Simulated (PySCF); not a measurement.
**C₃H₆O₃ (SMILES COC(=O)OC): density, localisation and related maps**

Input

```
{"job": {"kind": "uv", "xc": "PBE0", "basis": "def2-SVPD", "nstates": 5, "ntriplets": 0}, "charge": 0, "multiplicity": 1}
C      1.917400     0.501800     0.712900
O      0.667300    -0.249600     0.821900
C     -0.370800     0.278400     0.238900
O     -0.382800     1.111000    -0.628800
O     -1.543400    -0.263800     0.776100
C     -2.724700     0.170700     0.087000
H      1.805100     1.197100    -0.132200
H      2.065700     0.900700     1.687800
H      2.699200    -0.207500     0.421500
H     -3.454500     0.206300     0.866900
H     -3.058400    -0.422700    -0.797300
H     -2.531100     1.136600    -0.411400
```

Launched as:

```sh
OMP_NUM_THREADS=1 python probes_run.py task.json out
```

Geometry: GFN2-xTB, MD frame at 250 fs, 300 K.

Theory: PBE0/def2-SVPD, SCF density, gas phase in PySCF.

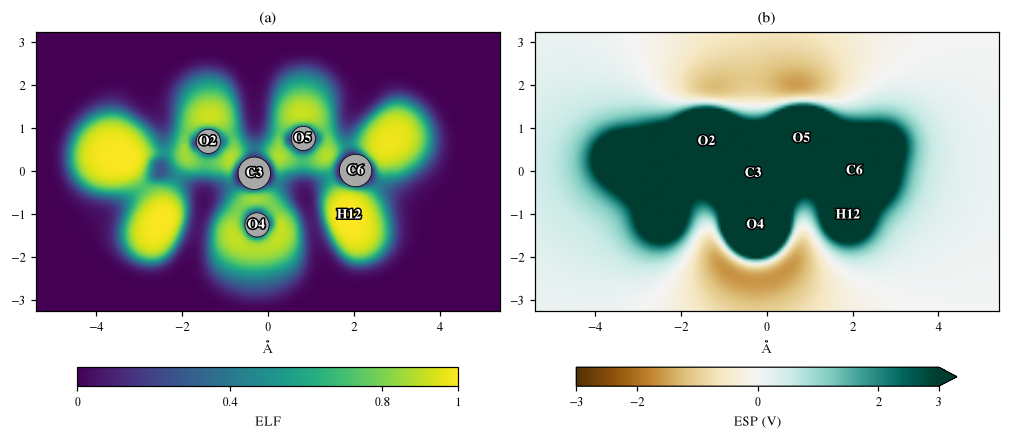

Figure 1. (a) ELF; (b) electrostatic potential on the plane of atoms O2, C3 and O4. Grey discs cover the atomic cores in the ELF map.

### Read the bonding off the picture.

The section cuts through O, C and H sites.
C–O (1.20 Å): the ELF peaks at about 0.85 between the atoms (a short, multiple covalent bond).
C–O (1.30 Å): the ELF peaks at about 0.90 between the atoms, as expected for a polar covalent bond.
The ELF also peaks beside O4, O2 and O5, away from the bonds: lone-pair regions.
Outside the dense part of the molecule the potential is most negative (−1.6 V) near O4.

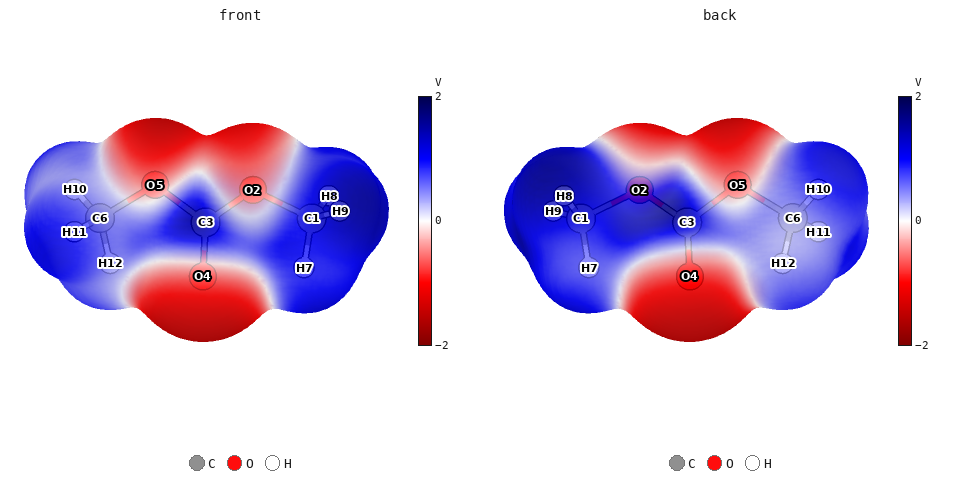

Figure 2. The electrostatic potential painted on the density surface at 0.004 e/bohr³, seen from the front and from behind; red is negative and blue positive.

### Describe the electrostatic potential map.

The most negative region (about −1.6 V) lies over O4, the most positive (about +1.6 V) over C3, H8 and H9. O4 is the likeliest acceptor of a hydrogen bond.

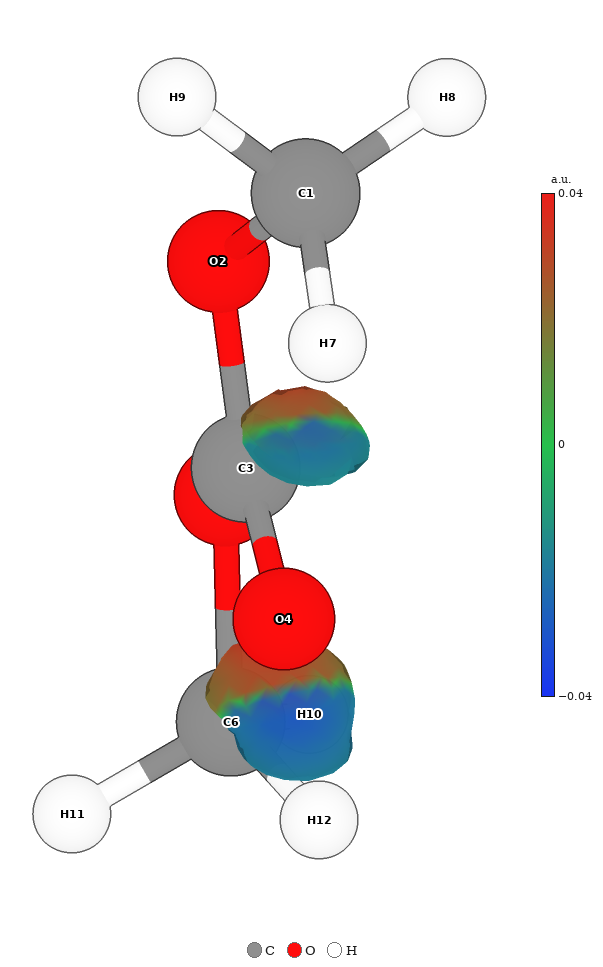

Figure 3. Non-covalent interaction (NCI) plot: the surface where the reduced density gradient is 0.5, for densities under 0.05 a.u., coloured by sign(λ₂)ρ; seen at an oblique angle.

### Which non-covalent interactions does the plot reveal?

H12···O4 (2.2 Å): a weak contact, attractive (blue-green) on one side and crowded (olive to red) on the other; H7···O4 (2.2 Å): a weak contact, attractive (blue-green) on one side and crowded (olive to red) on the other.

Timing: the TDDFT PBE0/def2-SVPD run behind this (12 atoms in its input) took 17 s of wall time on one thread of Intel Xeon Platinum 8559C, with a peak memory of 0.73 GiB. The host was shared with other jobs, which can slow a run.
